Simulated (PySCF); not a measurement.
**C4H9ClO3Si (SMILES CC(=O)O[C@H](CCl)O[SiH3]): density, localisation and related maps**

The calculation's input:

```
{"job": {"kind": "nmr", "xc": "PBE0", "basis": "pcSseg-1"}, "charge": 0, "multiplicity": 1}
C      2.779215    -1.107556    -0.502960
C      1.389325    -0.663986    -0.859246
O      0.736715    -1.069646    -1.778839
O      0.959053     0.289373    -0.004643
C     -0.374476     0.750580    -0.193572
C     -0.481358     2.060534     0.582357
Cl    -2.000187     2.860070     0.167639
O     -1.252197    -0.170022     0.298937
Si    -2.386359    -1.046825    -0.496100
H      3.088910    -1.907173    -1.168796
H      3.459728    -0.264234    -0.593247
H      2.797216    -1.446688     0.529518
H     -0.528838     0.924925    -1.270050
H      0.340581     2.726390     0.323202
H     -0.486116     1.848741     1.651128
H     -2.962564    -1.682535     0.677808
H     -1.792456    -1.969088    -1.455947
H     -3.294950    -0.126542    -1.183605
```

Launched as:

```sh
OMP_NUM_THREADS=1 python probes_run.py task.json out
```

Geometry: GFN2-xTB.

Level of theory: PBE0/pcSseg-1, SCF density, gas phase, non-relativistic in PySCF.

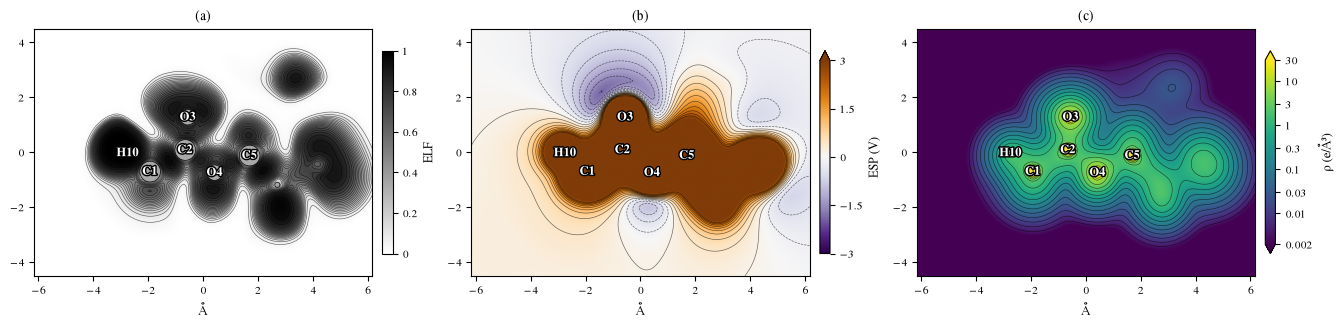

Figure 1. (a) ELF; (b) molecular electrostatic potential; (c) electron density on the plane of atoms C1, C2 and O4. Grey discs cover the atomic cores in the ELF map.

Q: What do the fields say about this system?

A: The section cuts through C, O and H sites. C–O (1.20 Å): ρ is about 3.4 e/Å³ halfway; the ELF peaks at about 0.85 between the atoms (a short, multiple covalent bond). C–C (1.50 Å): the density is about 1.8 e/Å³ at the midpoint; the ELF peaks at about 0.95 between the atoms, as expected for a shared electron pair. C–H (1.09 Å): ρ at the midpoint is about 2 e/Å³; the ELF climbs to about 1 towards the hydrogen, as it does in any bond to H (a covalent bond by its length). C–O (1.35 Å): the density is about 2.4 e/Å³ at the midpoint, with its minimum of 2 e/Å³ about 0.5 Å from C; the ELF peaks at about 0.85 between the atoms (a polar covalent bond). The ELF also peaks beside O4, Cl7 and O3, away from the bonds: lone-pair regions. In this plane, outside the dense part of the molecule, the potential is most negative (−1.9 V) near O3.

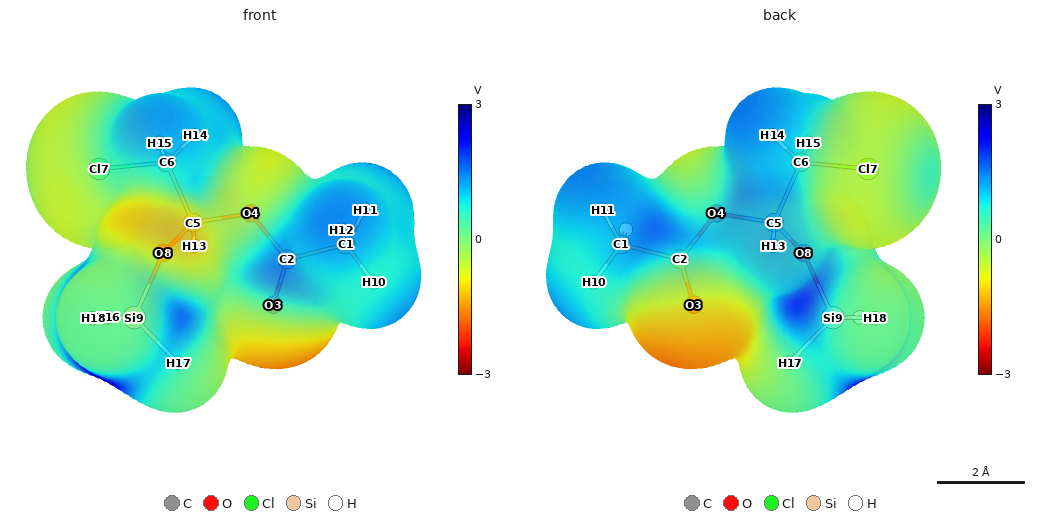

Figure 2. The molecular electrostatic potential painted on the density surface at 0.004 e/bohr³, seen from the front and from behind; red is negative and blue positive.

Q: Where is the surface potential most negative and most positive?

A: The most negative region (about −1.7 V) lies over O3, the most positive (about +2.5 V) over Si9. Cl7 shows a σ-hole: about +0.6 V at the tip opposite its bond, against about −0.4 V on its flanks. O3 is a likely acceptor of a hydrogen bond.

Q: How polar is the molecule by this calculation?

A: Its dipole moment is 2.36 D.

Time and hardware: the PBE0/pcSseg-1 NMR shielding run behind this (18 atoms in its input) took 48 s on one thread of Arm Neoverse V2, with a peak memory of 0.95 GiB. The host was shared with other jobs.
